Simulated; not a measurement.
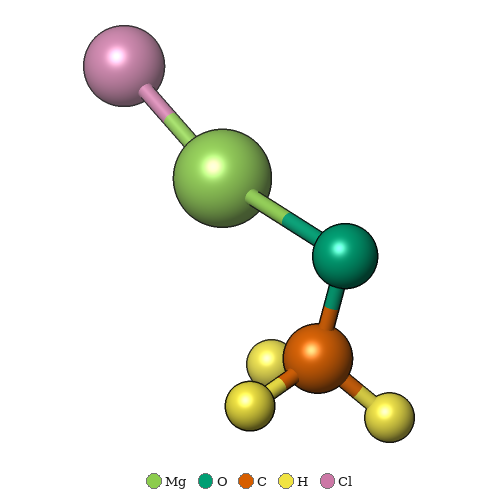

The structure as it stands in the input.

Input:

```yaml
crystal:
  periodic: [false, false, false]
  atoms:
    - {symbol: Mg, position_ang: [-1.316442, 0.714313, -0.587138]}
    - {symbol: O, position_ang: [0.950138, 0.024235, -1.056518]}
    - {symbol: C, position_ang: [1.014319, -0.420989, 0.194242]}
    - {symbol: H, position_ang: [-0.196098, -0.629874, 0.856527]}
    - {symbol: Cl, position_ang: [-3.342700, 1.531708, -0.696122]}
    - {symbol: H, position_ang: [1.395564, -1.457786, 0.333901]}
    - {symbol: H, position_ang: [1.495119, 0.238494, 0.955008]}
basis:
  gaussian: {orbitals: def2-SVP}
hamiltonian: {xc: pbe0, dispersion: d4}
saddle:
  f_tol: 0.03
  max_steps: 150
  mode_guess:
    - [-0.4445, -0.3068, 0.8307]
    - [0.9384, -0.2857, -0.1943]
    - [0.8674, 0.1497, -0.4746]
    - [-1.3613, 0.4429, -0.1618]
    - [0.0000, 0.0000, 0.0000]
    - [0.0000, 0.0000, 0.0000]
    - [0.0000, 0.0000, 0.0000]
```

What the program printed (its end):

```
the calculation of the forces begins
reference -21081.85997847 eV, -774.7440644107 hartree; 23, 23 occupied and 56, 56 virtual orbitals, 782 factors
these checks for a lower state are left out or cut short: stability, starts, cluster_reference, orbital_swaps, neighbouring_geometries, increment
782 factors; integrals over basis functions are off by at most 4.9e-4 eV
mean field -21081.85630628 eV, -774.7439294604 hartree, gradient 5.7e-6 eV, S^2 0.000000; 0 other end points of the search recorded, 0 dependent functions left out
the calculation of the forces begins
reference -21081.85634857 eV, -774.7439310144 hartree; 23, 23 occupied and 56, 56 virtual orbitals, 782 factors
these checks for a lower state are left out or cut short: stability, starts, cluster_reference, orbital_swaps, neighbouring_geometries, increment
782 factors; integrals over basis functions are off by at most 4.9e-4 eV
mean field -21081.85993616 eV, -774.7440628561 hartree, gradient 1.8e-6 eV, S^2 0.000000; 0 other end points of the search recorded, 0 dependent functions left out
the calculation of the forces begins
reference -21081.85997847 eV, -774.7440644108 hartree; 23, 23 occupied and 56, 56 virtual orbitals, 782 factors
these checks for a lower state are left out or cut short: stability, starts, cluster_reference, orbital_swaps, neighbouring_geometries, increment
782 factors; integrals over basis functions are off by at most 4.9e-4 eV
mean field -21081.85993633 eV, -774.7440628622 hartree, gradient 1.8e-6 eV, S^2 0.000000; 0 other end points of the search recorded, 0 dependent functions left out
the calculation of the forces begins
reference -21081.85997864 eV, -774.7440644169 hartree; 23, 23 occupied and 56, 56 virtual orbitals, 782 factors
saddle step  98: F+E_penalty+E_count = -21081.90951417 eV  max|allowed force component| = 4.941e-3 eV/Å  curvature = -0.0020 eV/Å²  mode residual = 9.97e-2 eV/Å²  Δτ_max = 0.0021 Å  (18 rotations, 25 force calls, 394 SCF iters)  cluster: 3 rotations left out, max|force component along them| = 7.274e-7 eV/Å
Error: the saddle search stopped after 98 steps at a force within `saddle.f_tol`, on a geometry that it can call neither a saddle nor a minimum. The deciding curvature is -0.002 ± 0.078 eV/Å² (`saddle.curvature_tol` = 5.0e-2) with a residual of 9.97e-2 eV/Å² (`saddle.rotation.residual_tol` = 1.0e-1); the other curvature read beside it is -0.002 ± 0.078 eV/Å². A curvature within its tolerance of zero comes of noisy forces (tighten `saddle.dr2_threshold` and, under a hybrid functional on plane waves, `saddle.exx_energy_threshold`; in a Gaussian basis set `accuracy: high`), of a flat stretch of a valley (tighten `saddle.f_tol`), or of solves that end off the electron count, as they can under `cold` smearing where the levels leave a gap (set `scf.occupations.method` to `fixed`, `gaussian`, `fermi_dirac` or, not under a hybrid functional, `methfessel_paxton`). For a residual above its tolerance raise `saddle.rotation.max_rotations` and `saddle.rotation.max_unguided_rotations`, or loosen `saddle.rotation.residual_tol` where the forces' noise keeps it out of reach. The ± is a reading's asymmetry, taken as the error of a positive curvature. Such a curvature stays undecided where it or the other curvature read, less its own ±, is not over `saddle.curvature_tol`. A negative one must be confirmed at half of `saddle.amplitude`, with the atoms moved between the exchange–correlation grid's points (not under `hamiltonian.xc: hf`) and by an estimate at the nearby stationary point. Where `saddle.amplitude` is far under its default, raise it towards the default first. Otherwise see `saddle.amplitude`. From 76 of its steps this search moved with no negative curvature along its mode to follow. A search started from a geometry of this one does not count those moves and, where it converges, warns only of its own. With `saddle.order_check` unset, a search from the last step can check the order less strictly than this one. `saddle.order_check: true` asks for the full check and warns where it cannot tell
F+E_penalty+E_count at the last step = -21081.90951417 eV
to start another search from the last step: its geometry and its mode (saddle.mode_guess, Cartesian), with saddle.order_check: true (the message says why):
  atoms:
    - { symbol: Mg, position_ang: [-4.52818187, 0.74427670, 0.79234998] }
    - { symbol: O, position_ang: [3.14603907, -0.08003494, -1.52707603] }
    - { symbol: C, position_ang: [3.37209332, -0.62072560, -0.48456630] }
    - { symbol: H, position_ang: [-4.78972732, -0.08714698, 2.23598041] }
    - { symbol: Cl, position_ang: [-4.17212934, 1.82962154, -1.09796162] }
    - { symbol: H, position_ang: [3.80176087, -1.65307518, -0.42201565] }
    - { symbol: H, position_ang: [3.17004527, -0.13281453, 0.50318921] }
  mode_guess:
    - [-0.15386856, 0.07650006, 0.04264877]
    - [0.09607489, 0.23905108, 0.12509416]
    - [0.10966284, -0.03560943, -0.02069090]
    - [-0.16743550, 0.27979192, 0.15658891]
    - [-0.11800667, -0.21169640, -0.11542342]
    - [0.51288669, 0.11441299, -0.29938022]
    - [-0.27931368, -0.46245022, 0.11116270]
  order_check: true
```

The run did not converge.

Cost: the run behind this (7 atoms in its input) lasted 4.1 min of wall time on 4 threads (processor not recorded). The program was a development build.
